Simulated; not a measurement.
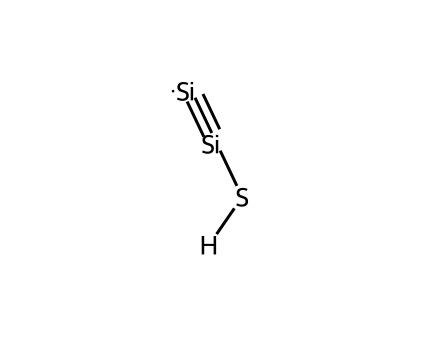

The species is neutral and a spin doublet. Computed geometry: PBE0-D4/def2-TZVP optimisation. No frequency run is at hand to confirm it as a minimum. Method: UHF-CCSD(T), frozen core/def2-TZVPP.

### Give the T1 diagnostic at this level.

0.068.

### Give the ⟨S²⟩ of the determinant at this level.

1.509.

The determinant isn't a pure spin state (⟨S²⟩ up to 1.51).

The CCSD(T)/def2-TZVPP run behind this (4 atoms in its input) took 53 s of wall time on 2 threads of Arm Neoverse V1. The host was shared, and the program was a development build.
